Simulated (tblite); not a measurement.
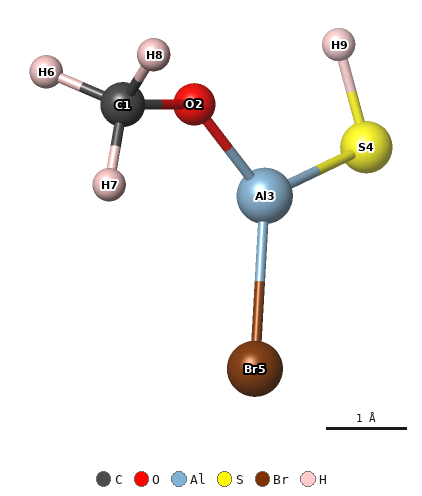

Fig. 1: The structure as given in the input (ball-and-stick view, seen at a tilt; atoms are numbered from 1 in the order of the input). Sticks mark near contacts.

## Run report: CH4AlBrOS, polarizability calculation

System: CH4AlBrOS, SMILES C[O][Al]([SH])[Br].
Method: GFN2-xTB, R-SCC (tblite 0.8.0).

The geometry comes from this level: PBE0-D4/def2-TZVP.

**Log**
```
E = -16.79849520 Eh
polarizability tensor (bohr^3)
    111.7469     -2.9520    -33.5215
     -2.9523    110.6624      1.0659
    -33.5214      1.0656    120.8610
principal values [ 82.392 110.555 150.324]  isotropic 114.423
```

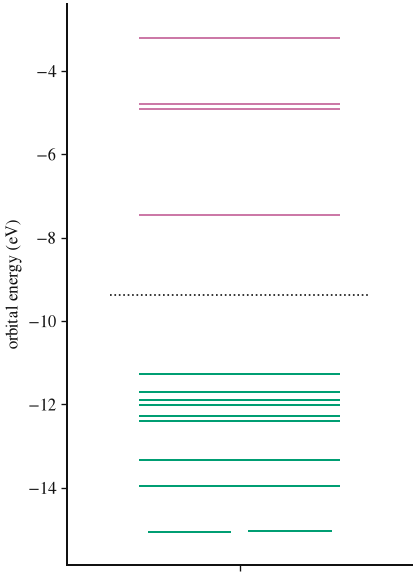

Fig. 2: Orbital energies near the frontier; the dotted line parts filled from empty levels, and levels within 0.02 eV of each other stand side by side. Highest filled −11.29 eV, lowest empty −7.46 eV, 3.83 eV apart.

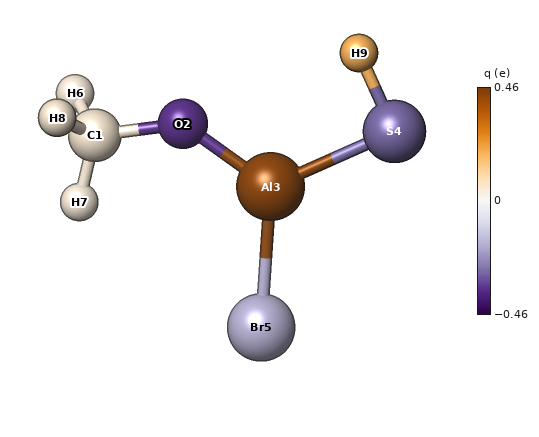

Fig. 3: Mulliken charges, as the colour of each atom (ball-and-stick view, seen at a tilt; atoms are numbered from 1 in the order of the input). By element: C +0.05, O −0.36, Al +0.44, S −0.28, Br −0.17 and H +0.05 to +0.19 e.

This output came from the following input.

**The input (calc.py)**
```python
import json
import numpy as np
from tblite.interface import Calculator
from tblite.library import ffi
from tblite.interface import symbols_to_numbers

symbols = list(map(str, np.loadtxt("start.xyz", skiprows=2, usecols=0, dtype=str, ndmin=1)))
numbers = np.array(symbols_to_numbers(symbols))
positions = np.loadtxt("start.xyz", skiprows=2, usecols=(1, 2, 3), ndmin=2) / 0.52917721

def dipole(field):
    xtb = Calculator("GFN2-xTB", numbers, positions, charge=0, uhf=0)
    xtb.set("verbosity", 0)
    xtb.set("accuracy", 0.01)
    xtb.add("electric-field", ffi.new("double[3]", list(field)))
    return xtb.singlepoint()

F = 0.001  # field step, atomic units
res = dipole([0.0, 0.0, 0.0])
alpha = np.array([(dipole(F * v).get('dipole') - dipole(-F * v).get('dipole')) / (2 * F) for v in np.eye(3)])
print(f"E = {res.get('energy'):.8f} Eh")
print("polarizability tensor (bohr^3)")
for row in alpha:
    print("".join(f"{v:12.4f}" for v in row))
w = np.linalg.eigvalsh((alpha + alpha.T) / 2)
print("principal values", np.round(w, 3), " isotropic %.3f" % w.mean())
out = {k: np.asarray(res.get(k)).tolist() for k in ("energy", "gradient", "charges", "dipole", "orbital-energies", "orbital-occupations")}
out.update(symbols=symbols, positions=(positions * 0.529177210903).tolist(), alpha=alpha.tolist())
json.dump(out, open("results.json", "w"))
```

**File start.xyz**
```
9
start geometry
C      0.325700    -1.577600    -0.234100
O     -0.194900    -0.374600     0.260700
Al    -0.008400     1.249800    -0.086200
S     -1.107100     2.718900     1.057200
Br     1.370000     1.923800    -1.726800
H     -0.488600    -2.212300    -0.596200
H      1.030800    -1.418000    -1.057500
H      0.845900    -2.112800     0.565900
H     -1.684900     1.756500     1.800000
```

Command:
```bash
python calc.py
```

**Results in brief**

```json
{"quantity": "outcome", "value": "converged"}
{"quantity": "total energy", "value": "−16.798495 hartree"}
{"quantity": "basis functions", "value": "39"}
{"quantity": "largest force", "value": "0.647 eV/Å"}
{"quantity": "HOMO", "value": "−11.29 eV"}
{"quantity": "LUMO", "value": "−7.46 eV"}
{"quantity": "dipole moment", "value": "4.50 D"}
{"quantity": "hardware", "value": "1 thread of Intel Xeon @ 2.50GHz (Skylake/Cascade Lake), 189 GiB of memory available, shared host"}
{"quantity": "peak memory", "value": "0.067 GiB"}
```

The tblite run behind this (9 atoms in its input) needed 0.49 s (wall time) on one thread of Intel Xeon at 2.5 GHz (Skylake/Cascade Lake). The machine was shared with other jobs, which can slow a run.
